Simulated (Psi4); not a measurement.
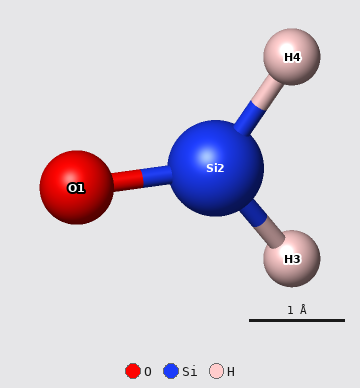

The structure as given in the input (ball-and-stick view, seen at a tilt; atoms are numbered from 1 in the order of the input).

## Single-point calculation of SiH$_{2}$O

SiH$_{2}$O, computed with r2SCAN/cc-pVTZ, RKS (Psi4 1.11).

The geometry comes from this level: PBE0-D4/def2-TZVP.

## Input (job.in)
```
memory 1600 mb

molecule m {
  O     -0.283200     0.413500     1.469500
  Si    -0.006700     0.009800     0.034900
  H      0.439900    -1.346000    -0.376200
  H     -0.150000     0.922700    -1.128300
  symmetry c1
}

set basis cc-pVTZ
set scf_type df
set guess sapgau

result, w = energy('r2scan', return_wfn=True)
print_variables()
```

Launched with:
```bash
psi4 -i job.in -o job.out -n 1
```

## What the program printed
```
Psi4 1.11 release

   => Loading Basis Set <=

    Name: CC-PVTZ
    Role: ORBITAL
    Keyword: BASIS

         ---------------------------------------------------------
                                   SCF
                              RKS Reference
                        1 Threads,   1525 MiB Core
         ---------------------------------------------------------

  ==> Geometry <==

    Molecular point group: c1
    Full point group: C1

    Geometry (in Angstrom), charge = 0, multiplicity = 1:

       Center              X                  Y                   Z               Mass
    ------------   -----------------  -----------------  -----------------  -----------------
         O           -0.186977383068     0.272995298224     0.970132706852    15.994914619570
         SI           0.089522616932    -0.130704701776    -0.464467293148    27.976926534650
         H            0.536122616932    -1.486504701776    -0.875567293148     1.007825032230
         H           -0.053777383068     0.782195298224    -1.627667293148     1.007825032230

  Running in c1 symmetry.

  Rotational constants: A =      5.51980  B =      0.62280  C =      0.55966 [cm^-1]
  Rotational constants: A = 165479.36409  B =  18671.12836  C =  16778.05151 [MHz]
  Nuclear repulsion =   52.484789994440831

  Charge       = 0
  Multiplicity = 1
  Electrons    = 24
  Nalpha       = 12
  Nbeta        = 12

  ==> Algorithm <==

  SCF Algorithm Type is DF.
  DIIS enabled.
  MOM disabled.
  Fractional occupation disabled.
  Guess Type is SAPGAU.
  Energy threshold   = 1.00e-06
  Density threshold  = 1.00e-06
  Integral threshold = 1.00e-12

  ==> Primary Basis <==

  Basis Set: CC-PVTZ
    Blend: CC-PVTZ
    Number of shells: 34
    Number of basis functions: 92
    Number of Cartesian functions: 104
    Spherical Harmonics?: true
    Max angular momentum: 3

  ==> DFT Potential <==

   => LibXC <=

    Version 7.1.2

   => Composite Functional: R2SCAN <=

    r2SCAN Meta-GGA XC Functional  (0.1021/acs.jpclett.0c02405)

    Deriv               =              1
    GGA                 =           TRUE
    Meta                =           TRUE

    Exchange Hybrid     =          FALSE
    MP2 Hybrid          =          FALSE

   => Exchange Functionals <=

    1.0000   XC_MGGA_X_R2SCAN

   => Correlation Functionals <=

    1.0000   XC_MGGA_C_R2SCAN

   => LibXC Density Thresholds  <==

    XC_MGGA_C_R2SCAN:  1.00E-15
    XC_MGGA_X_R2SCAN:  1.00E-11

   => Molecular Quadrature <=

    Radial Scheme          =       TREUTLER
    Pruning Scheme         =           NONE
    Nuclear Scheme         =       TREUTLER

    Blocking Scheme        =         OCTREE
    BS radius alpha        =              1
    Pruning alpha          =              1
    Radial Points          =             75
    Spherical Points       =            302
    Total Points           =          87147
    Total Blocks           =            716
    Max Points             =            255
    Max Functions          =             92
    Weights Tolerance      =       1.00E-15

   => Loading Basis Set <=

    Name: (CC-PVTZ AUX)
    Role: JKFIT
    Keyword: DF_BASIS_SCF

   => Loading Basis Set <=

    Name: SAP_HELFEM_LARGE
    Role: ORBITAL
    Keyword: SAPGAU_BASIS

  ==> Integral Setup <==

  DFHelper Memory: AOs need 0.019 GiB; user supplied 0.614 GiB.
  SCF_SUBTYPE=INCORE selected. In-core MEM_DF algorithm will be used.
  Using in-core AOs.

  ==> MemDFJK: Density-Fitted J/K Matrices <==

    J tasked:                   Yes
    K tasked:                    No
    wK tasked:                   No
    Memory [MiB]:               628
    Algorithm:                 Core
    Schwarz Cutoff:           1E-12
    Mask sparsity (%):       0.0000
    Fitting Condition:        1E-10

   => Auxiliary Basis Set <=

  Basis Set: (CC-PVTZ AUX)
    Blend: CC-PVTZ-JKFIT
    Number of shells: 82
    Number of basis functions: 260
    Number of Cartesian functions: 311
    Spherical Harmonics?: true
    Max angular momentum: 4

  Cached 100.0% of DFT collocation blocks in 0.504 [GiB].

  Minimum eigenvalue in the overlap matrix is 3.0183213128E-03.
  Reciprocal condition number of the overlap matrix is 6.5273071722E-04.
    Using symmetric orthogonalization.

  ==> Pre-Iterations <==

   -------------------------------------------------------
    Irrep   Nso     Nmo     Nalpha   Nbeta   Ndocc  Nsocc
   -------------------------------------------------------
     A         92      92      12      12      12       0
   -------------------------------------------------------
    Total      92      92      12      12      12       0
   -------------------------------------------------------

  ==> Iterations <==

                           Total Energy        Delta E     RMS |[F,P]|

   @DF-RKS iter   1:  -365.50886265308702   -3.65509e+02   9.96323e-03 ADIIS/DIIS
   @DF-RKS iter   2:  -359.30944964174051    6.19941e+00   2.70939e-02 ADIIS/DIIS
   @DF-RKS iter   3:  -365.84886435914154   -6.53941e+00   2.23858e-03 ADIIS/DIIS
   @DF-RKS iter   4:  -365.86031720348996   -1.14528e-02   2.05376e-03 ADIIS/DIIS
   @DF-RKS iter   5:  -365.87566875260296   -1.53515e-02   5.18377e-04 ADIIS/DIIS
   @DF-RKS iter   6:  -365.87679548425302   -1.12673e-03   2.41493e-04 ADIIS/DIIS
   @DF-RKS iter   7:  -365.87700268332594   -2.07199e-04   6.63053e-06 DIIS
   @DF-RKS iter   8:  -365.87700289239984   -2.09074e-07   3.98323e-06 DIIS
   @DF-RKS iter   9:  -365.87700294416362   -5.17638e-08   7.78937e-07 DIIS
  Energy and wave function converged.

  ==> Post-Iterations <==

   Electrons on quadrature grid:
      Ntotal   =   24.0000011172 ; deviation = 1.117e-06

    Orbital Energies [Eh]
    ---------------------

    Doubly Occupied:

       1A    -65.876890     2A    -18.924883     3A     -5.245910
       4A     -3.593200     5A     -3.584797     6A     -3.583210
       7A     -0.894043     8A     -0.494311     9A     -0.369524
      10A     -0.322935    11A     -0.297532    12A     -0.258053

    Virtual:

      13A     -0.103790    14A     -0.020032    15A      0.029470
      16A      0.118450    17A      0.145630    18A      0.169876
      19A      0.195899    20A      0.256245    21A      0.264226
      22A      0.284096    23A      0.340067    24A      0.355034
      25A      0.400634    26A      0.535386    27A      0.572361
      28A      0.658905    29A      0.701925    30A      0.724693
      31A      0.733418    32A      0.762410    33A      0.833832
      34A      0.950831    35A      0.955997    36A      0.957323
      37A      0.965328    38A      1.045755    39A      1.075581
      40A      1.162747    41A      1.166968    42A      1.167917
      43A      1.221541    44A      1.259811    45A      1.264924
      46A      1.447296    47A      1.466870    48A      1.538095
      49A      1.603903    50A      1.704768    51A      1.736972
      52A      2.072279    53A      2.192831    54A      2.255763
      55A      2.272821    56A      2.336100    57A      2.492652
      58A      2.729738    59A      2.910941    60A      3.233555
      61A      3.317399    62A      3.332622    63A      3.409682
      64A      3.414103    65A      3.526063    66A      3.583890
      67A      3.598609    68A      3.717883    69A      3.828181
      70A      3.857805    71A      3.940018    72A      3.983957
      73A      4.015872    74A      4.041925    75A      4.218856
      76A      4.525419    77A      4.715303    78A      4.726742
      79A      4.917171    80A      5.268151    81A      5.276637
      82A      5.336308    83A      5.353988    84A      5.437005
      85A      5.497883    86A      5.509375    87A      6.408765
      88A      6.438682    89A      6.752313    90A      6.893217
      91A      6.936123    92A      8.897459

    Final Occupation by Irrep:
              A
    DOCC [    12 ]
    NA   [    12 ]
    NB   [    12 ]

  @DF-RKS Final Energy:  -365.87700294416362

   => Energetics <=

    Nuclear Repulsion Energy =             52.4847899944408312
    One-Electron Energy =                -610.5092452375154153
    Two-Electron Energy =                 222.3328040318675392
    DFT Exchange-Correlation Energy =     -30.1853517329565513
    Empirical Dispersion Energy =           0.0000000000000000
    VV10 Nonlocal Energy =                  0.0000000000000000
    Total Energy =                       -365.8770029441636211

Computation Completed

Properties will be evaluated at   0.000000,   0.000000,   0.000000 [a0]

Properties computed using the SCF density matrix

 Multipole Moments:

 ------------------------------------------------------------------------------------
     Multipole            Electronic (a.u.)      Nuclear  (a.u.)        Total (a.u.)
 ------------------------------------------------------------------------------------

 L = 1.  Multiply by 2.5417464519 to convert [e a0] to [Debye]
 Dipole X            :         -0.2071737            0.4532372            0.2460636
 Dipole Y            :          0.3025372           -0.6618064           -0.3592692
 Dipole Z            :          1.0756853           -2.3521705           -1.2764852
 Magnitude           :                                                    1.3487165

 ------------------------------------------------------------------------------------

	total time  =          5 seconds =       0.08 minutes

  Variable Map:
  ----------------------------------------------------------------------------
  "CURRENT ENERGY"              =>    -365.877002944164
  "CURRENT REFERENCE ENERGY"    =>    -365.877002944164
  "DD SOLVATION ENERGY"         =>       0.000000000000
  "DFT FUNCTIONAL TOTAL ENERGY" =>    -365.877002944164
  "DFT TOTAL ENERGY"            =>    -365.877002944164
  "DFT VV10 ENERGY"             =>       0.000000000000
  "DFT XC ENERGY"               =>     -30.185351732957
  "GRID ELECTRONS ALPHA"        =>      12.000000558619
  "GRID ELECTRONS BETA"         =>      12.000000558619
  "GRID ELECTRONS TOTAL"        =>      24.000001117238
  "NUCLEAR REPULSION ENERGY"    =>      52.484789994441
  "ONE-ELECTRON ENERGY"         =>    -610.509245237515
  "PCM POLARIZATION ENERGY"     =>       0.000000000000
  "PE ENERGY"                   =>       0.000000000000
  "SCF ITERATION ENERGY"        =>    -365.877002944164
  "SCF ITERATIONS"              =>       9.000000000000
  "SCF TOTAL ENERGY"            =>    -365.877002944164
  "TWO-ELECTRON ENERGY"         =>     222.332804031868
  "XC GRID RADIAL POINTS"       =>      75.000000000000
  "XC GRID SPHERICAL POINTS"    =>     302.000000000000
  "XC GRID TOTAL POINTS"        =>   87147.000000000000

  Array Variable Map:
  ----------------------------------------------------------------------------
  "CURRENT DIPOLE"              =>       0.246063556413 ... -1.276485194873 1 by 3
  "SCF DIPOLE"                  =>       0.246063556413 ... -1.276485194873 1 by 3
  "SCF TOTAL ENERGIES"          =>    -365.508862653087 ... -365.877002944164 1 by 9

    Psi4 run time: 0:00:05.14
```

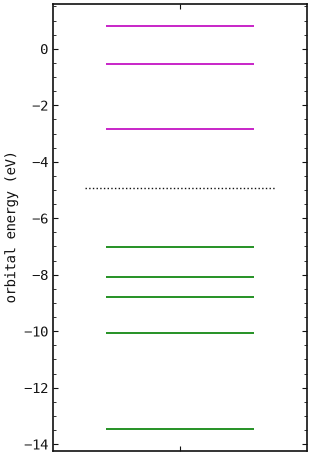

Orbital energies near the frontier; the dotted line parts filled from empty levels, and levels within 0.02 eV of each other stand side by side. Highest filled −7.02 eV, lowest empty −2.82 eV, 4.20 eV apart.

## Key numbers

```tsv
quantity	value
outcome	converged
total energy	−365.877003 hartree
basis functions	92
HOMO	−7.02 eV
LUMO	−2.82 eV
dipole moment	3.43 D
hardware	1 thread of Intel Xeon (Sapphire Rapids), 16 GiB of memory available, shared host
wall time	6.6 s
peak memory	0.76 GiB
```
